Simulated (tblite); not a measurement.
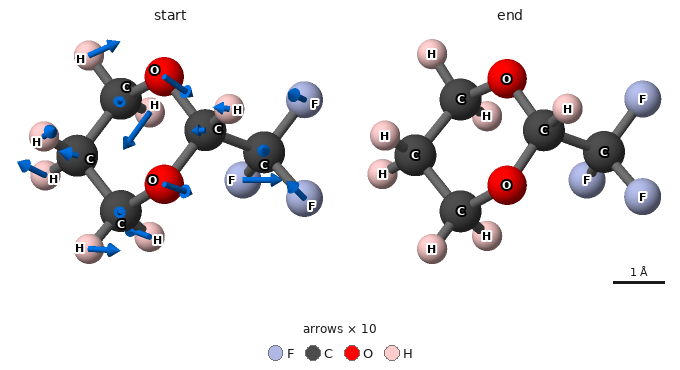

The structure of C5H7F3O2 before (left) and after (right) a relaxation, at one scale. The blue arrows give the displacements, 10 times their true length.

A ball-and-stick model, seen at a tilt.

Level of theory: GFN2-xTB geometry optimisation, gas phase (tblite 0.8.0). 

Summarise the run.

After 40 geometry steps the energy has fallen by 5.16 kcal/mol. The largest moves after the best rigid fit, 0.10 Å, are those of H atoms. Largest moves by element: H 0.10 Å, O 0.09 Å, F 0.08 Å, C 0.04 Å. Some distances before and after: C–O 1.442 → 1.386 Å, C–F 1.373 → 1.338 Å, C–C 1.510 → 1.526 Å, C–H 1.102 → 1.088 Å. Among the angles between lasting bonds that change: O–C–O 110.8° → 115.9°, C–C–O 114.8° → 111.6°, C–C–O 114.4° → 111.6°.
